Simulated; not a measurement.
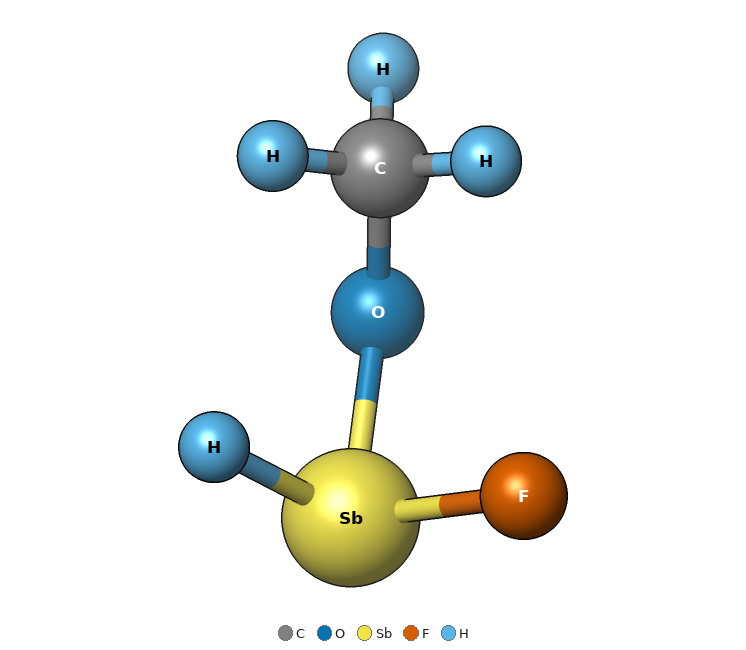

The picture shows a molecular structure as a ball-and-stick model. Every bond is drawn as one stick, whatever its order.

Question: Count the atoms of each element.

Answer: CH4FOSb, 8 atoms: 1 carbon, 4 hydrogen, 1 fluorine, 1 oxygen and 1 antimony.

Question: What is the point group of this geometry?

Answer: C1.

Question: Give a SMILES string for it.

Answer: C[O][SbH][F]

Question: How many sets of symmetry-equivalent atoms are there?

Answer: 8: 1 C, 1 O, 1 Sb, 1 F, 1 H, 1 H, 1 H, 1 H.

The parts below concern this one geometry. Atoms keep their numbers from picture to picture. The computed structure is the end point of a PBE0-D4/def2-TZVP optimisation.

### Electronic properties

Properties computed with RKS B3LYP-D4/def2-TZVPP, core potentials on Sb.

Predict the main results.

- dipole moment: 1.96 D
- HOMO energy (Kohn–Sham orbital): −7.82 eV
- LUMO energy (Kohn–Sham orbital): −1.51 eV
- HOMO–LUMO gap: 6.30 eV
- dispersion correction: −24.0 kJ/mol

### Thermal motion

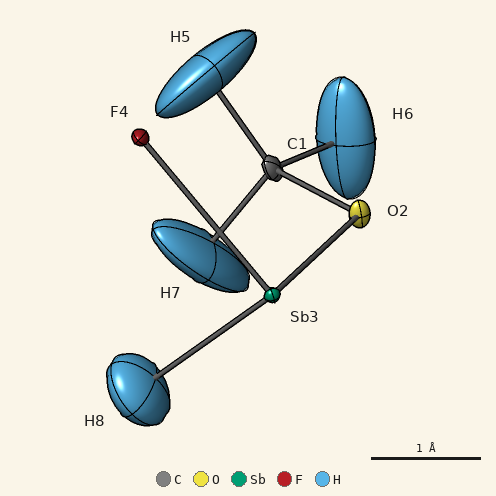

Displacement ellipsoids at the 50 % level, enlarged 1.5 times, from the internal vibrations of the free molecule (harmonic, no overall translation or rotation; no half-axis is drawn under 0.075 Å). Vibrations computed with RKS PBE0-D4/def2-TZVP, core potentials on Sb. Temperature: 0 K (zero-point motion alone).

List U_eq and the three principal root-mean-square amplitudes for each kind of atom.

```
atom  U_eq (Å²)   rms amplitudes (Å)
  C1     0.0026  0.028, 0.049, 0.067
  O2     0.0022  0.034, 0.043, 0.060
 Sb3    0.00007  0.006, 0.007, 0.012
  F4     0.0022  0.029, 0.036, 0.067
  H5     0.0331  0.085, 0.155, 0.261
  H6     0.0295  0.090, 0.125, 0.255
  H7     0.0317  0.078, 0.142, 0.262
  H8     0.0200  0.094, 0.155, 0.165
```

### Charges

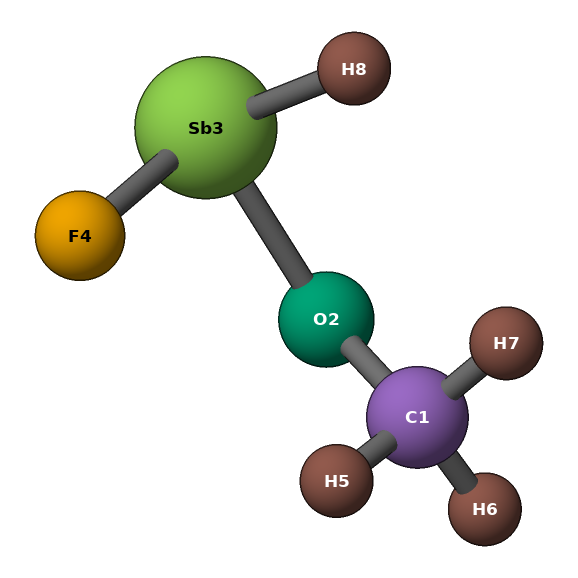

The questions are on Mulliken charges. Level of theory: RKS r2SCAN-D4/def2-TZVPP, core potentials on Sb.

Question: Which atom carries the highest charge (most positive or least negative)?

Answer: Sb3 (0.95 e).

Question: And the lowest?

Answer: O2 (−0.53 e).

List the Mulliken charges.

```tsv
atom	value (e)
C1	0.00
O2	−0.53
Sb3	0.95
F4	−0.47
H5	0.08
H6	0.06
H7	0.06
H8	−0.15
```

Mulliken values depend strongly on the basis set and can even reverse the polarity of a bond.

Wall times with 8 atoms in the input: r2SCAN-D4/def2-TZVPP single point, 4.2 s; B3LYP-D4/def2-TZVPP single point, 6.5 s; PBE0-D4/def2-TZVP relaxation, 45 s; PBE0-D4/def2-TZVP vibrational analysis, 1.7 min. They ran on 2 threads (processor not recorded). This isn't a like-for-like benchmark. The program was a development build.
